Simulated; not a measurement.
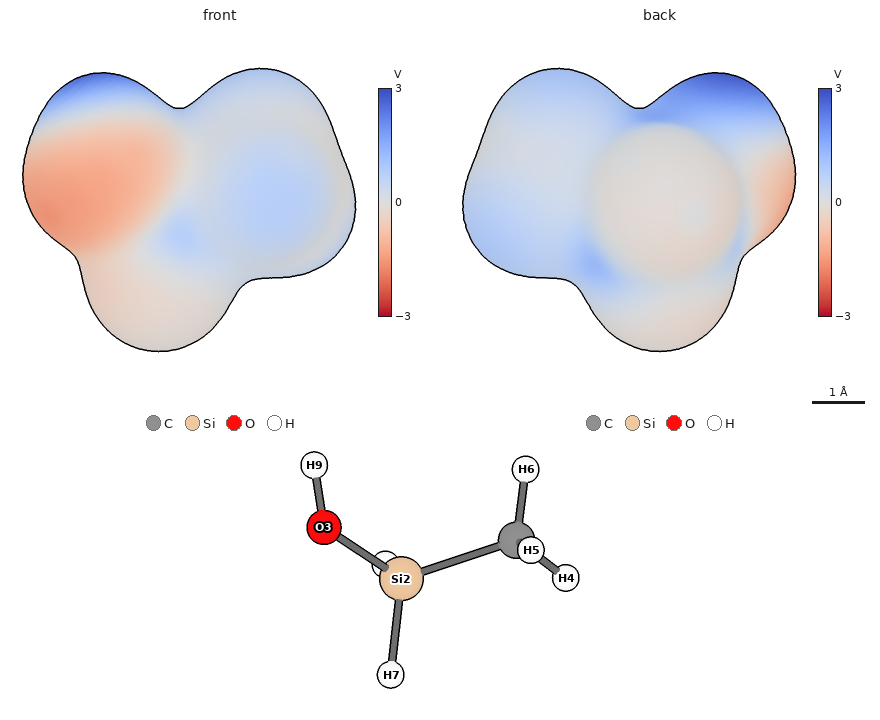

Figure 1: CH6OSi. The electrostatic potential painted on the density surface at 0.002 e/bohr³, seen from the front and from behind; red is negative and blue positive. The bare structure is drawn below in the same view.

Geometry: PBE0-D4/def2-TZVP.

These are results of RKS PBE0-D4/def2-TZVPP, not measurements.

```yaml
atoms:
  - { symbol: C, position_ang: [-0.7771, 0.6308, -0.5956] }
  - { symbol: Si, position_ang: [0.4986, -0.5891, 0.0010] }
  - { symbol: O, position_ang: [1.3079, -0.0583, 1.3392] }
  - { symbol: H, position_ang: [-1.2561, 0.2615, -1.5072] }
  - { symbol: H, position_ang: [-0.3190, 1.5971, -0.8194] }
  - { symbol: H, position_ang: [-1.5603, 0.7880, 0.1507] }
  - { symbol: H, position_ang: [1.5490, -0.7905, -1.0270] }
  - { symbol: H, position_ang: [-0.1731, -1.8916, 0.2816] }
  - { symbol: H, position_ang: [0.8187, 0.0059, 2.1597] }
```

**Which sites attract a positive test charge, and which a negative one?**

A positive charge is drawn to the negative regions and a negative charge to the positive ones. The most negative region (about −1.5 V) lies over O3, the most positive (about +2.6 V) over H9. O3 is a likely acceptor of a hydrogen bond.

Run time: the PBE0-D4/def2-TZVPP single point behind this (9 atoms in its input) took 2.6 s of wall time on 2 threads (processor not recorded). Command: `dft run in.yaml --threads 2 --pin off --events-out ev --progress --plain --max-ram 32768MiB --backend cpu`. The program was a development build.
